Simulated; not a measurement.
# YbPd2Si2 (I4/mmm): the equilibrium volume, part 2 of 2

Aim: the volume at which the pressure of YbPd2Si2 (I4/mmm) vanishes. This structure was made by substitution into a known type, so it needn't be the compound's stable form.

DFT PBEsol, scalar-relativistic, plane waves, PAW. The steps go on from the part before.

### Step 4. Relaxing cell and atoms

The input, input.yaml:

```yaml
crystal:
  lattice:
    - [-2.0454358285, 2.0454358285, 4.9611522352]
    - [2.0454358285, -2.0454358285, 4.9611522352]
    - [2.0454358285, 2.0454358285, -4.9611522352]
  atoms:
    - { symbol: Yb, position: [0.0, 0.0, 0.0] }
    - { symbol: Pd, position: [0.75, 0.25, 0.5] }
    - { symbol: Pd, position: [0.25, 0.75, 0.5] }
    - { symbol: Si, position: [0.3826900315, 0.3826900315, 0.0] }
    - { symbol: Si, position: [0.6173099685, 0.6173099685, 0.0] }
basis:
  ecutwfc: 420
kpoints:
  mp_grid: { grid: [10, 10, 10] }
hamiltonian:
  xc: pbesol
scf:
  occupations: { method: gaussian, width: 0.05 }
output:
  forces: true
  stress: true
  eigenvalues: true
relax:
  adjacent_minimum: "off"
  f_tol: 0.005
  max_steps: 80
  cell: { stress_tol: 0.05 }
```

The run is started by

```bash
> dft run input.yaml --threads 8 --pin off --max-ram 14336MiB --backend cpu --events-out ev --progress --plain --runs-dir out
```

Log:

```text
Warning: RAYON_NUM_THREADS=8 ignored (pool sized by the plan → 8); use --threads N
Engine: dft, aarch64-unknown-linux-gnu
Pseudopotentials: kind: paw
Pseudopotential: Yb, paw, valence charge 24, recommended cutoff 420 eV (normal), Yb.paw
Pseudopotential: Pd, paw, valence charge 18, recommended cutoff 420 eV (normal), Pd.paw
Pseudopotential: Si, paw, valence charge 4, recommended cutoff 420 eV (normal), Si.paw
Functional definition: PBEsol
  exchange = pbesol_x
  correlation = pbesol_c
Crystal: 5 atoms, lattice volume = 83.026 Å³
Basis set: ecut = 420 eV, 1653 PW (Γ), exchange–correlation on 80×80×80 points (8 copies of the dense FFT grid, shifted against one another)
Bands: 41, of which v1, the nominal top of the filled ones, is band 34 counted from 1 (33 counted from 0)
Symmetry: 16 space group operations
Space group: I4/mmm (ITA 139), of the structure as read, at distance tolerance 4.4e-5 Å
k-points: 102 of 1000
Non-local potential: Yb, projectors of the file, l = 0: 3, l = 1: 2, l = 2: 2, l = 3: 3
Non-local potential: Pd, projectors of the file, l = 0: 2, l = 1: 2, l = 2: 2, l = 3: 1
Non-local potential: Si, projectors of the file, l = 0: 2, l = 1: 2, l = 2: 2
PAW form: soft (Blöchl's): semilocal exchange-correlation on the pseudo side does not see the compensation charge
PAW frozen core: Yb, regenerated for the run's functional, and the local potential with it (the file was generated under x = pbe(κ = 0.804, μ = 0.2195149727645171), c = pbe(β = 0.06672455060314922))
PAW frozen core: Pd, regenerated for the run's functional, and the local potential with it (the file was generated under x = pbe(κ = 0.804, μ = 0.2195149727645171), c = pbe(β = 0.06672455060314922))
PAW frozen core: Si, regenerated for the run's functional, and the local potential with it (the file was generated under x = pbe(κ = 0.804, μ = 0.2195149727645171), c = pbe(β = 0.06672455060314922))
PAW one-centre angular grid: Yb, 590 points (default); XC on 64 Gauss nodes
PAW one-centre angular grid: Pd, 590 points (default); XC on 64 Gauss nodes
PAW one-centre angular grid: Si, 110 points (default); XC on 64 Gauss nodes
Initial density: superposition of atomic densities (neutral atoms: chi_scale 0, normalization atom), corrected by the library's trained network
Initial wavefunctions: pseudopotential atomic-orbital guess
Functional: x = pbesol(κ = 0.804, μ = 0.12345679012345678), c = pbesol(β = 0.046)
SCF iter   1: F=—  HF=-28737.355850 eV  |F-HF|=—  |Δ(HF+E_count)|=         —  Δρ=1.81e-2  dr2=3.75e-1  ethr=1.77e-3  ⟨swp⟩=6.5  Hψ=17923  notcnv=0  defer=16
preconditioner: auto → Kerker (q_TF=auto, 2.639 Å⁻¹)  [metal: Δε(μ)=0.019 eV  Ē_g=8.964 eV  σ=0.050 eV  W_gap=0.21  n_scr=32 (ndim 8)  ℏωp=28.8 eV  f_vac=0.000  D(μ)=2.74/eV (n_scr^D=14)]
SCF iter   2: F=—  HF=-28737.331024 eV  |F-HF|=—  |Δ(HF+E_count)|=   2.48e-2  Δρ=6.17e-3  dr2=6.17e-2  ethr=5.51e-4  ⟨swp⟩=2.0  Hψ=8296  notcnv=0  defer=80
SCF iter   3: F=—  HF=-28737.325075 eV  |F-HF|=—  |Δ(HF+E_count)|=   5.95e-3  Δρ=1.26e-3  dr2=4.80e-3  ethr=9.07e-5  ⟨swp⟩=1.7  Hψ=4552  notcnv=0  defer=168
SCF iter   4: F=—  HF=-28737.324482 eV  |F-HF|=—  |Δ(HF+E_count)|=   5.93e-4  Δρ=4.61e-4  dr2=4.01e-4  ethr=7.05e-6  ⟨swp⟩=2.0  Hψ=6367  notcnv=0  defer=168
SCF iter   5: F=—  HF=-28737.324406 eV  |F-HF|=—  |Δ(HF+E_count)|=   7.56e-5  Δρ=6.67e-4  dr2=3.17e-4  ethr=5.90e-7  ⟨swp⟩=2.0  Hψ=7441  notcnv=0  defer=168
SCF iter   6: F=—  HF=-28737.324316 eV  |F-HF|=—  |Δ(HF+E_count)|=   9.01e-5  Δρ=1.60e-4  dr2=3.37e-5  ethr=4.67e-7  ⟨swp⟩=2.3  Hψ=6829  notcnv=0  defer=168
SCF iter   7: F=—  HF=-28737.324312 eV  |F-HF|=—  |Δ(HF+E_count)|=   4.22e-6  Δρ=1.28e-4  dr2=1.07e-5  ethr=4.96e-8  ⟨swp⟩=2.0  Hψ=7349  notcnv=0  defer=173
SCF iter   8: F=—  HF=-28737.324311 eV  |F-HF|=—  |Δ(HF+E_count)|=   1.22e-6  Δρ=5.67e-5  dr2=2.37e-6  ethr=1.58e-8  ⟨swp⟩=1.8  Hψ=4179  notcnv=0  defer=175
SCF iter   9: F=—  HF=-28737.324310 eV  |F-HF|=—  |Δ(HF+E_count)|=   2.79e-7  Δρ=1.76e-5  dr2=2.80e-7  ethr=3.48e-9  ⟨swp⟩=2.3  Hψ=6850  notcnv=0  defer=175
SCF iter  10: F=-28737.324310 eV  HF=-28737.324310 eV  |F-HF|=3.77e-9  |Δ(HF+E_count)|=   1.29e-8  Δρ=2.31e-6  dr2=5.51e-9  ethr=1.47e-10  ⟨swp⟩=10.9  Hψ=21903  notcnv=0
SCF 1 converged in 10 iterations: F = -28737.324310 eV  dr2 = 5.51e-9
relax step   1: F+E_penalty+E_count = -28737.32431032 eV  Δ(F+E_penalty+E_count) = +0.000e0 eV  max|allowed force component| = 7.846e-2 eV/Å  Δτ_max = 0.0000 Å  P = +0.027 GPa  Ω = 83.026 Å³  (10 SCF iters, dr2 threshold 1.00e-7 eV, accepted)
Crystal: 5 atoms, lattice volume = 83.016 Å³
Initial density: handed on by an earlier stage of this run
Initial wavefunctions: those handed on with the density
iter 1 solved again at ethr=1.44e-7 eV; its pass at ethr=3.10e-3 eV (dr2=9.82e-5 eV) is discarded
SCF iter   1: F=—  HF=-28737.324595 eV  |F-HF|=—  |Δ(HF+E_count)|=         —  Δρ=2.72e-4  dr2=9.33e-5  ethr=1.44e-7  ⟨swp⟩=2.2  Hψ=17255  notcnv=0
preconditioner: auto → Kerker (q_TF=auto, 2.639 Å⁻¹)  [metal: Δε(μ)=0.015 eV  Ē_g=8.959 eV  σ=0.050 eV  W_gap=0.16  n_scr=32 (ndim 8)  ℏωp=28.8 eV  f_vac=0.000  D(μ)=3.86/eV (n_scr^D=32)]
SCF iter   2: F=—  HF=-28737.324578 eV  |F-HF|=—  |Δ(HF+E_count)|=   1.68e-5  Δρ=1.38e-4  dr2=3.47e-5  ethr=1.37e-7  ⟨swp⟩=1.1  Hψ=4196  notcnv=0
SCF iter   3: F=—  HF=-28737.324570 eV  |F-HF|=—  |Δ(HF+E_count)|=   8.47e-6  Δρ=3.22e-5  dr2=1.85e-6  ethr=5.10e-8  ⟨swp⟩=2.1  Hψ=6154  notcnv=0
iter 4 did not close the SCF: its close was put off for the readings that it lacked (scf_convergence_deferred on its scf_iter line)
SCF iter   4: F=-28737.324569 eV  HF=-28737.324570 eV  |F-HF|=2.22e-7  |Δ(HF+E_count)|=   3.49e-7  Δρ=1.56e-5  dr2=3.16e-7  ethr=2.72e-9  ⟨swp⟩=2.0  Hψ=7170  notcnv=0
iter 5 did not close the SCF: its close was put off for the readings that it lacked (scf_convergence_deferred on its scf_iter line)
SCF iter   5: F=-28737.324569 eV  HF=-28737.324569 eV  |F-HF|=1.14e-7  |Δ(HF+E_count)|=   6.53e-8  Δρ=6.71e-6  dr2=5.62e-8  ethr=4.64e-10  ⟨swp⟩=2.1  Hψ=5771  notcnv=0
SCF iter   6: F=-28737.324569 eV  HF=-28737.324569 eV  |F-HF|=1.88e-8  |Δ(HF+E_count)|=  1.96e-10  Δρ=3.43e-6  dr2=7.85e-9  ethr=8.27e-11  ⟨swp⟩=3.3  Hψ=17895  notcnv=0
SCF 2 converged in 6 iterations: F = -28737.324569 eV  dr2 = 7.85e-9
relax step   2: F+E_penalty+E_count = -28737.32456943 eV  Δ(F+E_penalty+E_count) = -2.591e-4 eV  max|allowed force component| = 3.648e-2 eV/Å  Δτ_max = 0.0024 Å  P = -0.007 GPa  Ω = 83.016 Å³  energy of the carried Pulay correction = +2.829e-6 eV  (6 SCF iters, dr2 threshold 3.85e-7 eV, accepted)
Crystal: 5 atoms, lattice volume = 82.968 Å³
iter 1 solved again at ethr=2.61e-7 eV; its pass at ethr=3.10e-3 eV (dr2=1.78e-4 eV) is discarded
SCF iter   1: F=—  HF=-28737.324699 eV  |F-HF|=—  |Δ(HF+E_count)|=         —  Δρ=3.21e-4  dr2=1.65e-4  ethr=2.61e-7  ⟨swp⟩=2.6  Hψ=18343  notcnv=0
preconditioner: auto → Kerker (q_TF=auto, 2.639 Å⁻¹)  [metal: Δε(μ)=0.012 eV  Ē_g=8.959 eV  σ=0.050 eV  W_gap=0.13  n_scr=32 (ndim 8)  ℏωp=28.8 eV  f_vac=0.000  D(μ)=3.77/eV (n_scr^D=32)]
SCF iter   2: F=—  HF=-28737.324686 eV  |F-HF|=—  |Δ(HF+E_count)|=   1.33e-5  Δρ=1.60e-4  dr2=5.84e-5  ethr=2.42e-7  ⟨swp⟩=1.1  Hψ=4192  notcnv=0
SCF iter   3: F=—  HF=-28737.324658 eV  |F-HF|=—  |Δ(HF+E_count)|=   2.73e-5  Δρ=4.37e-5  dr2=4.85e-6  ethr=8.59e-8  ⟨swp⟩=2.1  Hψ=6522  notcnv=0
SCF iter   4: F=—  HF=-28737.324657 eV  |F-HF|=—  |Δ(HF+E_count)|=   9.05e-7  Δρ=2.10e-5  dr2=5.98e-7  ethr=7.13e-9  ⟨swp⟩=2.0  Hψ=6285  notcnv=0
SCF iter   5: F=—  HF=-28737.324657 eV  |F-HF|=—  |Δ(HF+E_count)|=   1.40e-7  Δρ=9.06e-6  dr2=1.09e-7  ethr=8.79e-10  ⟨swp⟩=2.0  Hψ=6297  notcnv=0
SCF iter   6: F=-28737.324657 eV  HF=-28737.324657 eV  |F-HF|=3.76e-8  |Δ(HF+E_count)|=   2.63e-8  Δρ=3.53e-6  dr2=1.03e-8  ethr=1.22e-10  ⟨swp⟩=6.2  Hψ=19974  notcnv=0
SCF 3 converged in 6 iterations: F = -28737.324657 eV  dr2 = 1.03e-8
relax step   3: F+E_penalty+E_count = -28737.32465735 eV  Δ(F+E_penalty+E_count) = -8.792e-5 eV  max|allowed force component| = 6.199e-4 eV/Å  Δτ_max = 0.0023 Å  P = +0.022 GPa  Ω = 82.968 Å³  energy of the carried Pulay correction = +1.623e-5 eV  (6 SCF iters, dr2 threshold 8.32e-8 eV, accepted)
Initial wavefunctions: pseudopotential atomic-orbital guess (no wavefunctions were taken with the density)
iter 1 solved again at ethr=3.84e-7 eV; its pass at ethr=3.10e-3 eV (dr2=2.61e-4 eV) is discarded
SCF iter   1: F=—  HF=-28737.324643 eV  |F-HF|=—  |Δ(HF+E_count)|=         —  Δρ=4.90e-5  dr2=5.49e-8  ethr=3.84e-7  ⟨swp⟩=3.9  Hψ=30569  notcnv=0
eigensolver tolerance schedule: the retry pair's looser diagonalisation over-reported the residual by 4763.44 of it (diagonalisation noise at 1.44 of the residual, at the tolerance the schedule requests for it); recorded, not acted on — ethr = c·dr2/N_el stays at c = 1.0e-1
preconditioner: auto → Kerker (q_TF=auto, 2.639 Å⁻¹)  [metal: Δε(μ)=0.012 eV  Ē_g=8.961 eV  σ=0.050 eV  W_gap=0.14  n_scr=32 (ndim 8)  ℏωp=28.8 eV  f_vac=0.000  D(μ)=3.79/eV (n_scr^D=32)]
SCF iter   2: F=—  HF=-28737.324639 eV  |F-HF|=—  |Δ(HF+E_count)|=   3.88e-6  Δρ=2.49e-5  dr2=1.41e-8  ethr=8.07e-11  ⟨swp⟩=3.9  Hψ=11094  notcnv=0
SCF iter   3: F=—  HF=-28737.324639 eV  |F-HF|=—  |Δ(HF+E_count)|=   1.92e-7  Δρ=3.54e-6  dr2=1.86e-9  ethr=2.07e-11  ⟨swp⟩=2.2  Hψ=6256  notcnv=0
SCF iter   4: F=—  HF=-28737.324639 eV  |F-HF|=—  |Δ(HF+E_count)|=   2.82e-9  Δρ=9.45e-7  dr2=3.02e-10  ethr=2.74e-12  ⟨swp⟩=2.0  Hψ=7516  notcnv=0
SCF iter   5: F=—  HF=-28737.324639 eV  |F-HF|=—  |Δ(HF+E_count)|=  2.26e-10  Δρ=3.38e-7  dr2=1.69e-10  ethr=1.00e-12  ⟨swp⟩=1.6  Hψ=4663  notcnv=0
SCF iter   6: F=—  HF=-28737.324639 eV  |F-HF|=—  |Δ(HF+E_count)|=    0.00e0  Δρ=2.46e-7  dr2=5.28e-11  ethr=1.00e-12  ⟨swp⟩=2.0  Hψ=4859  notcnv=0
SCF iter   7: F=-28737.324639 eV  HF=-28737.324639 eV  |F-HF|=1.82e-11  |Δ(HF+E_count)|=  2.55e-11  Δρ=9.24e-8  dr2=9.37e-12  ethr=1.00e-12  ⟨swp⟩=5.1  Hψ=17796  notcnv=0
SCF 4 converged in 7 iterations: F = -28737.324639 eV  dr2 = 9.37e-12
relax step   4: F+E_penalty+E_count = -28737.32463945 eV  Δ(F+E_penalty+E_count) = +1.790e-5 eV  max|allowed force component| = 5.849e-4 eV/Å  Δτ_max = 0.0000 Å  P = +0.022 GPa  Ω = 82.968 Å³  stress off target by 2.47e-2 GPa  SCF on the basis re-selected at this cell (its energy is not comparable with the rows above)  (7 SCF iters)
basis re-selected at this cell: Δ(F+E_penalty+E_count) = +1.790e-5 eV, ΔP = -0.000 GPa vs the last step (what re-selecting the basis moved, of the pressure what is left beyond the Pulay correction that the steps carried, after the strain that the cell walked since its last selection, with what the two solves' SCF thresholds leave and, on support functions, any second-order correction that the steps lacked; it is no measure of the basis error at this ecutwfc). This SCF's stress stands 2.47e-2 GPa from its target on what of the cell is left free (relax.cell.stress_tol is 5.00e-2 GPa) and its largest allowed force component is 5.85e-4 eV/Å (relax.f_tol is 5.00e-3 eV/Å): within both
SCF converged after 7 iterations
Free energy (F): -28737.324639 eV
Harris-Foulkes:  -28737.324639 eV  (|F-HF|=1.82e-11)
Internal energy: -28737.319902 eV  (E = F + TS)
E sigma→0 (E₀):  -28737.322271 eV
Entropy (-TS):   -0.004737 eV (-0.947 meV/atom)
Fermi energy:    15.444525 eV
--- Per-component energies (eV) ---
  E_band       = -276.805498
  E_kinetic    = 1474.958329
  E_local      = -10637.186196  (includes V_loc(G=0)·N_el)
  E_nonlocal   = 1029.355539
  E_hartree    = 4561.664337
  E_xc         = -614.494305
  E_vxc        = -728.974040  (∫ρ·V_xc dr)
  E_paw        = -15597.009627  (= ΣΔE_a)
  E_vpaw       = -538.288077  (= ΣTr[D̂ρ^β])
  E_aug_tail   = 0.000375  (compensation charges beyond the density's cutoff)
  E_ewald      = -8956.405717
  E_core_change = 1.797364  (= ΣΔE_core)
  E_smearing   = -0.004737  (= −TS)
  E_closure    = 0.000000  (closes the sum)
  Σ components = -28737.324639   (vs F -28737.324639, Δ=0.00e0)
--- Forces (eV/Å), atoms counted from 1 ---
  atom   1  Yb     0.00000000     0.00000000    -0.00000000
  atom   2  Pd    -0.00000000    -0.00000000     0.00000000
  atom   3  Pd    -0.00000000     0.00000000     0.00000000
  atom   4  Si    -0.00000000    -0.00000000    -0.00058490
  atom   5  Si     0.00000000    -0.00000000     0.00058490
  max |Σ_I F_I| component: 9.02e-17 eV/Å
--- Stress (GPa, compression-positive) ---
        0.020221       0.000000       0.000000
        0.000000       0.020221       0.000000
        0.000000       0.000000       0.024726
  P = ⅓ Tr σ = 0.0217 GPa (0.217 kbar)
--- Band table (eV; the first three rows and the last of 102) ---
  k-point 0: bands = ["-69.7030", "-69.6840", "-35.7383", "-35.5203", "-35.5203", "-35.4491", "-35.4233", "-35.4003", "-35.4003", "-8.0578", "-8.0206", "-8.0206", "4.5438", "7.6374", "9.0538", "10.2515", "10.2746", "10.2746", "12.1156", "12.1156", "12.1365", "12.4069", "12.9618", "13.0243", "14.0747", "14.6575", "14.6575", "15.0165", "15.0165", "15.1168", "15.1584", "15.1803", "15.1885", "15.1885", "15.7144", "17.2322", "17.2322", "18.9319", "19.4264", "20.4328", "20.5099"]
  k-point 1: bands = ["-69.7021", "-69.6849", "-35.7382", "-35.5217", "-35.5078", "-35.4479", "-35.4245", "-35.4131", "-35.3993", "-8.0565", "-8.0291", "-8.0270", "4.7135", "7.6955", "9.2159", "10.0536", "10.3835", "10.4259", "11.5258", "12.0614", "12.3409", "12.7605", "12.8836", "12.8962", "13.2894", "14.5805", "14.9771", "14.9811", "15.0326", "15.1368", "15.1775", "15.1779", "15.1853", "15.1898", "15.3714", "16.4357", "17.9189", "19.1990", "20.1402", "20.7434", "21.0128"]
  k-point 2: bands = ["-69.6997", "-69.6872", "-35.7379", "-35.5254", "-35.4752", "-35.4465", "-35.4445", "-35.4277", "-35.3964", "-8.0530", "-8.0498", "-8.0440", "5.1592", "7.8405", "9.4630", "9.8933", "10.6885", "10.7409", "11.1143", "11.5648", "12.1878", "12.5366", "12.5566", "12.6415", "13.2390", "14.3627", "14.6388", "15.0908", "15.0987", "15.1269", "15.1559", "15.1811", "15.1947", "15.2067", "15.2272", "15.6921", "19.2669", "19.4372", "20.2480", "20.5428", "21.2912"]
  k-point 101: bands = ["-69.7030", "-69.6840", "-35.7435", "-35.5203", "-35.5203", "-35.4437", "-35.4232", "-35.4003", "-35.4003", "-8.0692", "-8.0194", "-8.0194", "5.5670", "6.1969", "9.1543", "10.2731", "10.3062", "10.3062", "11.0640", "11.8983", "11.8983", "11.8995", "13.0294", "14.0746", "14.3218", "14.3218", "15.0908", "15.1208", "15.1208", "15.1332", "15.1641", "15.3530", "15.3530", "15.5101", "16.8093", "19.0673", "19.1906", "19.5703", "19.5703", "19.5950", "20.4975"]
--- Relaxed structure (3 steps of the walk, 3 accepted, 1 SCFs on fresh bases) ---
  F+E_penalty+E_count = -28737.32463945 eV   max|allowed force component| = 5.849e-4 eV/Å   (the final SCF, on the basis selected at the relaxed cell)
  cell:  # Å, volume = 82.9681 Å³
    - [-2.0442523958489995, 2.0442523958489995, 4.963433304267312]
    - [2.0442523958489995, -2.0442523958489995, 4.963433304267312]
    - [2.0442523958489995, 2.0442523958489995, -4.963433304267312]
  atoms:
    - { symbol: Yb, position: [1.7483070401153238e-20, 1.7483070401153256e-20, 1.706603539237782e-35] }
    - { symbol: Pd, position: [0.75, 0.25000000000000006, 0.5] }
    - { symbol: Pd, position: [0.25000000000000006, 0.75, 0.5] }
    - { symbol: Si, position: [0.3831639835816037, 0.3831639835816037, -2.5572819505207518e-34] }
    - { symbol: Si, position: [0.6168360164183964, 0.6168360164183964, -4.059415076152317e-34] }
```

Run time: 15 s. Hardware: 8 threads of Arm Neoverse V1, shared host; peak memory 0.71 GiB.

The steps of the relaxation:

| step | energy from step 1 (meV/atom) | largest force component (eV/Å) | pressure (GPa) | volume (Å³/atom) |
| --- | --- | --- | --- | --- |
| 1 | 0.0 | 0.078 | 0.03 | 16.605 |
| 2 | -0.1 | 0.036 | -0.01 | 16.603 |
| 3 | -0.1 | 0.001 | 0.02 | 16.594 |
| 4 | -0.1 | 0.001 | 0.02 | 16.594 |

Step 1 is the start. Step 4 repeats the geometry before it on a plane-wave basis chosen anew for the final cell, which leaves the energy as it was.

This gives: volume 16.594 Å³/atom, pressure 0.02 GPa, metallic.

### Step 5. The volume search in one table

| step | level | mesh | relaxed | volume (Å³/atom) | pressure (GPa) |
| --- | --- | --- | --- | --- | --- |
| 2 | PBEsol | 6×6×6 | nothing | 16.649 | 2.99 |
| 3 | PBEsol | 8×8×8 | all | 16.605 | 0.01 |
| 4 | PBEsol | 10×10×10 | all | 16.594 | 0.02 |

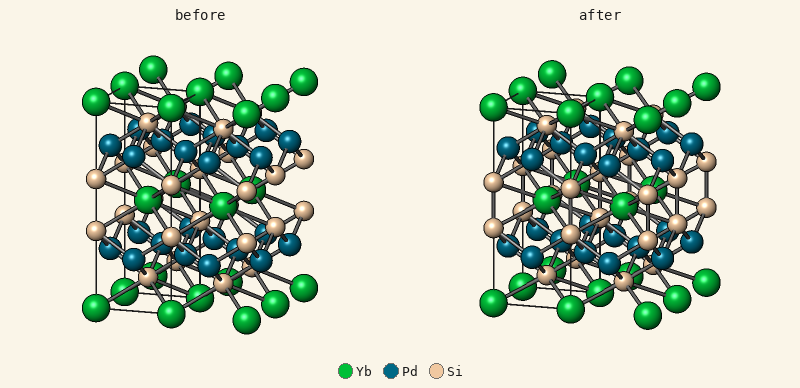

Before and after, drawn at the same scale. Drawn in the start's conventional cell.

How the cell compares, before and after:

| cell as typed | before | after | change |
| --- | --- | --- | --- |
| a (Å) | 5.939 | 5.744 | -3.3 % |
| b (Å) | 5.939 | 5.744 | -3.3 % |
| c (Å) | 5.939 | 5.744 | -3.3 % |
| α (°) | 140.73 | 138.30 | -2.43° |
| β (°) | 140.73 | 138.30 | -2.43° |
| γ (°) | 56.74 | 60.44 | +3.70° |
| volume (Å³/atom) | 16.649 | 16.594 | -0.3 % |
| shortest distance (Å) | 2.379 | 2.320 | -2.5 % |
| space group | I4/mmm | I4/mmm | same |

### Step 6. Results

The summary covers parts 1 to 2. Changes of volume or cell count from the first structure of part 1.

| quantity | value |
| --- | --- |
| volume | 16.594 Å³/atom |
| pressure | 0.02 GPa |
| conventional cell | a = 4.089 Å, b = 4.089 Å, c = 9.927 Å, α = 90.00°, β = 90.00°, γ = 90.00° |
| gap on the mesh | none (metal) |

**Reading.** Over the 3 runs shown the cell moved from 16.65 to 16.59 Å³/atom, a change of -0.3 %, where the pressure is zero within 0.02 GPa. Spin polarisation wasn't allowed in this run. No U acts on the 4f shell, so its levels can lie too near the Fermi level. Spin–orbit coupling is left out, though the cell holds Yb; it splits the 4f levels.
